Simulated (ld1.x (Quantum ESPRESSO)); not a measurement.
## Run report: Pm, pseudopotential generation

- system: promethium (Pm, Z = 61), core [Kr] 4d10 5s2, reference valence 4f5 5p6 5d0 6s2 6p0, valence charge 13.
- method: ultrasoft potential, LDA (PZ), scalar-relativistic, made with ld1.x (Quantum ESPRESSO) 7.5

Input file:
```
 &input
   title='Pm', zed=61., rel=1, dft='PZ', iswitch=3,
   config='[Xe] 4f5 5d0 6s2 6p0',
   nld=4, rlderiv=3.30, eminld=-4.0, emaxld=5.0, deld=0.02
 /
 &inputp
   pseudotype=3, tm=.true., lloc=-1, rcloc=1.55,
   nlcc=.true.,
   file_pseudopw='Pm.UPF', file_wfcaegen='ae.wfc', file_wfcncgen='nc.wfc', file_beta='beta', file_chi='chi', file_wfcusgen='us.wfc'
 /
8
6S  1  0   2.00   0.00  2.60  3.05  0.0
6S  1  0   0.00   2.45  2.60  3.05  0.0
5P  2  1   6.00   0.00  2.20  2.55  0.0
6P  3  1   0.00   0.00  2.20  2.55  0.0
5D  3  2   0.00   0.00  1.85  2.55  0.0
5D  3  2   0.00   0.50  1.85  2.55  0.0
4F  4  3   5.00   0.00  0.90  1.15  0.0
4F  4  3   0.00   5.00  0.90  1.15  0.0
 &test
   configts(1)='4f5 5p6 5d0 6s2 6p0'
 /
```

Hardware: 1 CPU thread, shared host.

Launched with:
```bash
ld1.x < Pm.in > Pm.out
```

Output:
```
     Program LD1 v.7.5
     --------------------------- All-electron run ----------------------------

     Pm
     scalar relativistic calculation

     atomic number is 61.00
     dft =PZ   lsd =0 sic =0 latt =0  beta=0.20 tr2=1.0E-14
     Exchange-correlation= PZ
                           (   1   1   0   0   0   0   0)
     mesh =1259 r(mesh) = 100.89962 a.u. xmin = -7.00 dx = 0.01250
     1 Ry =  13.60569312 eV, c = 137.03599908

     n l     nl                  e(Ry)          e(Ha)          e(eV)
     1 0     1S 1( 2.00)     -3305.9836     -1652.9918    -44980.1980
     2 0     2S 1( 2.00)      -537.5896      -268.7948     -7314.2797
     2 1     2P 1( 6.00)      -480.3018      -240.1509     -6534.8392
     3 0     3S 1( 2.00)      -117.1913       -58.5956     -1594.4682
     3 1     3P 1( 6.00)       -99.2026       -49.6013     -1349.7206
     4 0     4S 1( 2.00)       -23.2652       -11.6326      -316.5389
     4 1     4P 1( 6.00)       -17.3580        -8.6790      -236.1674
     3 2     3D 1(10.00)       -74.4890       -37.2445     -1013.4744
     5 0     5S 1( 2.00)        -3.0858        -1.5429       -41.9841
     5 1     5P 1( 6.00)        -1.6722        -0.8361       -22.7510
     4 2     4D 1(10.00)        -9.0138        -4.5069      -122.6392
     4 3     4F 1( 5.00)        -0.1722        -0.0861        -2.3428
     5 2     5D 1( 0.00)        -0.1434        -0.0717        -1.9514
     6 0     6S 1( 2.00)        -0.2707        -0.1353        -3.6827
     6 1     6P 1( 0.00)        -0.0932        -0.0466        -1.2678

     final scf error:  9.5E-15 reached in  26 iterations

     Etot =  -20027.035122 Ry,  -10013.517561 Ha, -272481.694040 eV

     Ekin =   21357.005466 Ry,   10678.502733 Ha,  290576.862400 eV
     Encl =  -48710.911767 Ry,  -24355.455883 Ha, -662745.717237 eV
     Eh   =    7769.976884 Ry,    3884.988442 Ha,  105715.921057 eV
     Exc  =    -443.105706 Ry,    -221.552853 Ha,   -6028.760260 eV

     normalization and overlap integrals

     s(1S/1S) =  1.000000  <r> =   0.0232  <r2> =    0.0007  r(max) =   0.0148
     s(2S/2S) =  1.000000  <r> =   0.0990  <r2> =    0.0116  r(max) =   0.0843
     s(2P/2P) =  1.000000  <r> =   0.0871  <r2> =    0.0093  r(max) =   0.0673
     s(3S/3S) =  1.000000  <r> =   0.2608  <r2> =    0.0777  r(max) =   0.2379
     s(3P/3P) =  1.000000  <r> =   0.2590  <r2> =    0.0777  r(max) =   0.2350
     s(4S/4S) =  1.000000  <r> =   0.5932  <r2> =    0.3972  r(max) =   0.5497
     s(4P/4P) =  1.000000  <r> =   0.6281  <r2> =    0.4489  r(max) =   0.5779
     s(3D/3D) =  1.000000  <r> =   0.2363  <r2> =    0.0657  r(max) =   0.1924
     s(5S/5S) =  1.000000  <r> =   1.4390  <r2> =    2.3323  r(max) =   1.2861
     s(5P/5P) =  1.000000  <r> =   1.6959  <r2> =    3.2761  r(max) =   1.4574
     s(4D/4D) =  1.000000  <r> =   0.6886  <r2> =    0.5507  r(max) =   0.6000
     s(4F/4F) =  1.000001  <r> =   1.0669  <r2> =    1.6221  r(max) =   0.6387
     s(5D/5D) =  1.000000  <r> =   3.2823  <r2> =   13.4307  r(max) =   2.2292
     s(6S/6S) =  1.000000  <r> =   4.3151  <r2> =   21.1542  r(max) =   3.6753
     s(6P/6P) =  1.000000  <r> =   5.9922  <r2> =   41.1834  r(max) =   5.0235

     ------------------------ End of All-electron run ------------------------

     --------------------- Generating US pseudopotential ---------------------

      Generating local potential from pseudized AE potential:
      Matching radius rcloc =   1.5500

      Local pseudo, rcloc= 1.551 Estimated cut-off energy=    10.34 Ry

      Computing core charge for nlcc:

       r > 0.99 : true rho core
       r < 0.99 : rho core = a sin(br)/r    a=  21.27  b=   2.66

      Integrated core pseudo-charge :  11.80

      Wfc   6S  rcut= 2.622  Using Troullier-Martins method
      Wfc-us  6S rcutus= 3.047  Estimated cut-off energy=    12.91 Ry

      Wfc   6S  rcut= 2.622  Using Troullier-Martins method
      Wfc-us  6S rcutus= 3.047  Estimated cut-off energy=     8.57 Ry

      Wfc   5P  rcut= 2.201  Using Troullier-Martins method
      Wfc-us  5P rcutus= 2.558  Estimated cut-off energy=    12.93 Ry

      Wfc   6P  rcut= 2.201  Using Troullier-Martins method
      Wfc-us  6P rcutus= 2.558  Estimated cut-off energy=    23.56 Ry

      Wfc   5D  rcut= 1.848  Using Troullier-Martins method
      Wfc-us  5D rcutus= 2.558  Estimated cut-off energy=    17.14 Ry

      Wfc   5D  rcut= 1.848  Using Troullier-Martins method
      Wfc-us  5D rcutus= 2.558  Estimated cut-off energy=    19.11 Ry

      Wfc   4F  rcut= 0.895  Using Troullier-Martins method
      Wfc-us  4F rcutus= 1.149  Estimated cut-off energy=   118.52 Ry

      Wfc   4F  rcut= 0.895  Using Troullier-Martins method
      Wfc-us  4F rcutus= 1.149  Estimated cut-off energy=   199.12 Ry

       Warning: n=1, l=0 expected 0 nodes, found 1
       Setting wfc to zero for this iteration
       (This warning will only be printed once per wavefunction)

       Zero norm: self consistency problem; state:  4 (l=  0, j=0.0)

     ------------------- End of pseudopotential generation -------------------

     --------------------------- All-electron run ----------------------------

     Pm
     scalar relativistic calculation

     atomic number is 61.00
     dft =PZ   lsd =0 sic =0 latt =0  beta=0.20 tr2=1.0E-14
     Exchange-correlation= PZ
                           (   1   1   0   0   0   0   0)
     mesh =1259 r(mesh) = 100.89962 a.u. xmin = -7.00 dx = 0.01250
     1 Ry =  13.60569312 eV, c = 137.03599908

     n l     nl                  e(Ry)          e(Ha)          e(eV)
     1 0     1S 1( 2.00)     -3305.9836     -1652.9918    -44980.1980
     2 0     2S 1( 2.00)      -537.5896      -268.7948     -7314.2797
     2 1     2P 1( 6.00)      -480.3018      -240.1509     -6534.8392
     3 0     3S 1( 2.00)      -117.1913       -58.5956     -1594.4682
     3 1     3P 1( 6.00)       -99.2026       -49.6013     -1349.7206
     4 0     4S 1( 2.00)       -23.2652       -11.6326      -316.5389
     4 1     4P 1( 6.00)       -17.3580        -8.6790      -236.1674
     3 2     3D 1(10.00)       -74.4890       -37.2445     -1013.4744
     5 0     5S 1( 2.00)        -3.0858        -1.5429       -41.9841
     5 1     5P 1( 6.00)        -1.6722        -0.8361       -22.7510
     4 2     4D 1(10.00)        -9.0138        -4.5069      -122.6392
     4 3     4F 1( 5.00)        -0.1722        -0.0861        -2.3428
     5 2     5D 1( 0.00)        -0.1434        -0.0717        -1.9514
     6 0     6S 1( 2.00)        -0.2707        -0.1353        -3.6827
     6 1     6P 1( 0.00)        -0.0932        -0.0466        -1.2678

     final scf error:  9.5E-15 reached in  26 iterations

     Etot =  -20027.035122 Ry,  -10013.517561 Ha, -272481.694040 eV

     Ekin =   21357.005466 Ry,   10678.502733 Ha,  290576.862400 eV
     Encl =  -48710.911767 Ry,  -24355.455883 Ha, -662745.717237 eV
     Eh   =    7769.976884 Ry,    3884.988442 Ha,  105715.921057 eV
     Exc  =    -443.105706 Ry,    -221.552853 Ha,   -6028.760260 eV

     normalization and overlap integrals

     s(1S/1S) =  1.000000  <r> =   0.0232  <r2> =    0.0007  r(max) =   0.0148
     s(2S/2S) =  1.000000  <r> =   0.0990  <r2> =    0.0116  r(max) =   0.0843
     s(2P/2P) =  1.000000  <r> =   0.0871  <r2> =    0.0093  r(max) =   0.0673
     s(3S/3S) =  1.000000  <r> =   0.2608  <r2> =    0.0777  r(max) =   0.2379
     s(3P/3P) =  1.000000  <r> =   0.2590  <r2> =    0.0777  r(max) =   0.2350
     s(4S/4S) =  1.000000  <r> =   0.5932  <r2> =    0.3972  r(max) =   0.5497
     s(4P/4P) =  1.000000  <r> =   0.6281  <r2> =    0.4489  r(max) =   0.5779
     s(3D/3D) =  1.000000  <r> =   0.2363  <r2> =    0.0657  r(max) =   0.1924
     s(5S/5S) =  1.000000  <r> =   1.4390  <r2> =    2.3323  r(max) =   1.2861
     s(5P/5P) =  1.000000  <r> =   1.6959  <r2> =    3.2761  r(max) =   1.4574
     s(4D/4D) =  1.000000  <r> =   0.6886  <r2> =    0.5507  r(max) =   0.6000
     s(4F/4F) =  1.000001  <r> =   1.0669  <r2> =    1.6221  r(max) =   0.6387
     s(5D/5D) =  1.000000  <r> =   3.2823  <r2> =   13.4307  r(max) =   2.2292
     s(6S/6S) =  1.000000  <r> =   4.3151  <r2> =   21.1542  r(max) =   3.6753
     s(6P/6P) =  1.000000  <r> =   5.9922  <r2> =   41.1834  r(max) =   5.0235

     ------------------------ End of All-electron run ------------------------

     Computing logarithmic derivative in   3.30487
       Zero norm: self consistency problem; state:  4 (l=  0, j=0.0)

       Warning: n=2, l=1 expected 0 nodes, found 1
       Setting wfc to zero for this iteration
       (This warning will only be printed once per wavefunction)

       Zero norm: self consistency problem; state:  4 (l=  0, j=0.0)
       Zero norm: self consistency problem; state:  4 (l=  0, j=0.0)
       Zero norm: self consistency problem; state:  4 (l=  0, j=0.0)
       Zero norm: self consistency problem; state:  4 (l=  0, j=0.0)
       Zero norm: self consistency problem; state:  4 (l=  0, j=0.0)
       Zero norm: self consistency problem; state:  4 (l=  0, j=0.0)
       Zero norm: self consistency problem; state:  4 (l=  0, j=0.0)

       Warning: n=4, l=3 expected 0 nodes, found 1
       Setting wfc to zero for this iteration
       (This warning will only be printed once per wavefunction)

       Zero norm: self consistency problem; state:  1 (l=  3, j=0.0)
       Zero norm: self consistency problem; state:  2 (l=  1, j=0.0)
       Zero norm: self consistency problem; state:  4 (l=  0, j=0.0)
       Zero norm: self consistency problem; state:  4 (l=  0, j=0.0)
       Zero norm: self consistency problem; state:  4 (l=  0, j=0.0)
       Zero norm: self consistency problem; state:  4 (l=  0, j=0.0)
       Zero norm: self consistency problem; state:  4 (l=  0, j=0.0)
       Zero norm: self consistency problem; state:  4 (l=  0, j=0.0)

 %%%%%%%%%%%%%%%%%%%%%%%%%%%%%%%%%%%%%%%%%%%%%%%%%%%%%%%%%%%%%%%%%%%%%%%%%%%%%%
     Error in routine chargeps (1):
     negative rho
 %%%%%%%%%%%%%%%%%%%%%%%%%%%%%%%%%%%%%%%%%%%%%%%%%%%%%%%%%%%%%%%%%%%%%%%%%%%%%%

     stopping ...
```

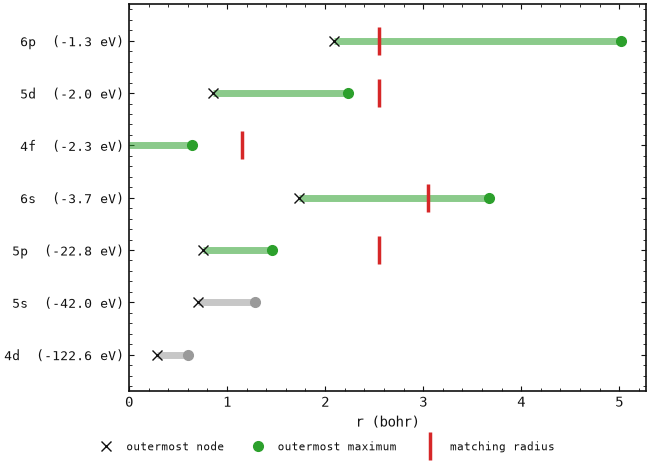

Fig. 1: Outer shells of the all-electron reference atom: each bar runs from the outermost node (or the nucleus) to the outermost maximum of u(r); the tick is the radius chosen for the pseudo-wave. Shells without a tick have no pseudo-wave of their own. Levels, nodes and maxima are from ld1.x, scalar-relativistic.

- Radii against the shells: 5p: 2.55 bohr, outside the maximum; 6s: 3.05 bohr, between node and maximum; 4f: 1.15 bohr, outside the maximum; 5d: 2.55 bohr, outside the maximum; 6p: 2.55 bohr, between node and maximum.

What the run reported:

| quantity | value |
| --- | --- |
| outcome | ended with an error |
| wall time | 2.7 s |

Diagnosis:

The generator stopped with the message “chargeps: negative rho”. In words: the spherical valence density built from the smooth waves and the augmentation charge turned negative at some radius.
